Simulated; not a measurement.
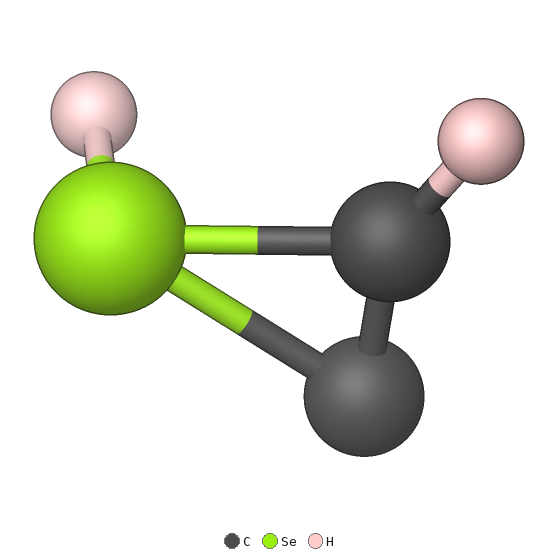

Computed geometry: PBE0-D4/def2-TZVP optimisation. No frequency run is at hand to confirm it as a minimum. Method: RKS PBE0-D4/def2-TZVPP.

What does the calculation give?

The species is C2H2Se.
- HOMO energy (Kohn–Sham orbital): −7.28 eV
- LUMO energy (Kohn–Sham orbital): −0.90 eV
- HOMO–LUMO gap: 6.38 eV

The PBE0-D4/def2-TZVPP run behind this (5 atoms in its input) took 3.6 s of wall time on 2 threads of Intel Xeon at 2.5 GHz. The host was shared with other jobs. The program was a development build.
